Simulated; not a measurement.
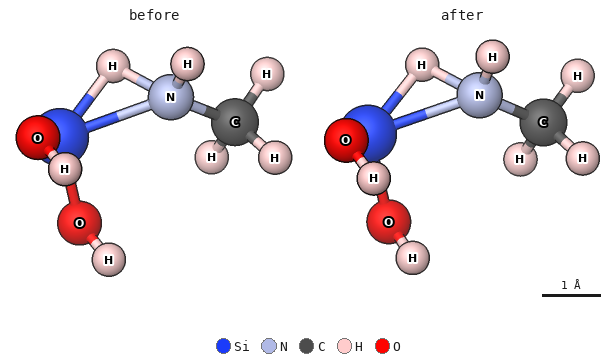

The structure of CH7NO2Si before (left) and after (right) a constrained relaxation, at one scale.

The picture is a ball-and-stick view, seen at a tilt.

The reaction that was planned forms N2–H4 and breaks Si1–N2, Si1–H4 (atoms numbered from 1 in input order).

The calculation used RKS PBE0-D4/def2-SVP. Settings: held fixed: the distance between atoms 2 (N) and 4 (H), the distance between atoms 1 (Si) and 2 (N), the distance between atoms 1 (Si) and 4 (H), counting from 1; force threshold 0.04 eV/Å; at most 150 steps.

Question: Describe what moved and what it gained.

Answer: The energy falls by 2.55 kcal/mol in 5 geometry steps. The largest force component left free by the constraints goes from 1.4 to 0.036 eV/Å. The largest move after the best rigid fit is that of an H atom, 0.17 Å. By element the largest moves are H 0.17 Å, O 0.08 Å, Si 0.06 Å, N 0.04 Å, C 0.01 Å. Among the contacts that change: O–Si 1.628 → 1.677 Å, C–H 1.090 → 1.101 Å, H–N 1.013 → 1.020 Å, H–O 0.961 → 0.966 Å. Among the angles between lasting bonds that change: H–N–H 111.9° → 106.2°, Si–O–H 122.2° → 117.3°, H–Si–O 115.2° → 119.9°. Cost: 6 s on 8 threads of Arm Neoverse V1, with other jobs on the host.
